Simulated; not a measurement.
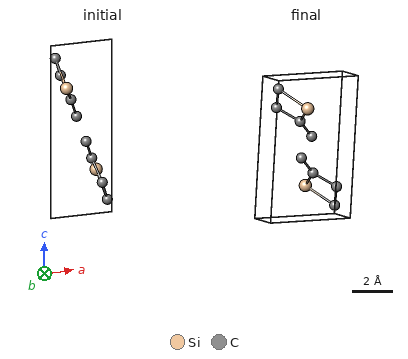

The structure of crystalline SiC$_{4}$ (a generated structure, set up in P-1) (coarse preliminary run) before (left) and after (right) a relaxation, at one scale.

Style: ball-and-stick. Shown: the cell of the calculation, along the b axis.

These are results of an electronic-structure code, DFT PBE, scalar-relativistic, plane waves, PAW, not measurements. Settings: plane-wave cutoff 420 eV; k-point mesh 6 × 4 × 2; occupations gaussian; smearing width 0.1 eV; no spin polarisation; cell and atoms relaxed; force threshold 0.04 eV/Å; at most 70 steps.

Q: Describe what moved and what it gained.

A: Over 29 accepted moves (36 points after the start) the energy falls by 363 meV per atom. Largest force component: 0.23 eV/Å at the start, 0.012 eV/Å at the end. The pressure goes from −0.55 to −0.01 GPa. The line search rejected the trial steps at points 10, 18, 22, 34 of the run. The SCF was repeated 3 times at an unchanged geometry on a basis and grid sized afresh for the cell, which shifted the energy by 25.2 meV per atom at most. The largest moves relative to the cell, 1.23 Å, are those of Si atoms. By element the largest moves are Si 1.23 Å, C 0.56 Å. The volume changes by +1.6 %, with a 3.340 → 4.432 Å (+32.7 %), b 4.151 → 4.329 Å (+4.3 %), c 8.917 → 7.344 Å (−17.6 %), α 79.1° → 83.0°, β 80.2° → 79.9°, γ 69.0° → 55.6°. Among the contacts that change: C–Si 1.988 → 3.508 Å, C–Si 3.036 → 1.894 Å, C–Si 2.416 → 2.800 Å, C–Si 2.042 → 1.885 Å. New bonds form: C–Si (3.04 → 1.89 Å). Among the angles between lasting bonds that change: C–Si–C 177.3° → 107.4°, Si–C–C 90.4° → 111.2°, C–C–C 109.1° → 129.6°. The space group stays P-1 (No. 2). Cost: 4.5 min on 1 thread of Arm Neoverse V1, with other jobs on the host, peak memory 0.38 GiB.
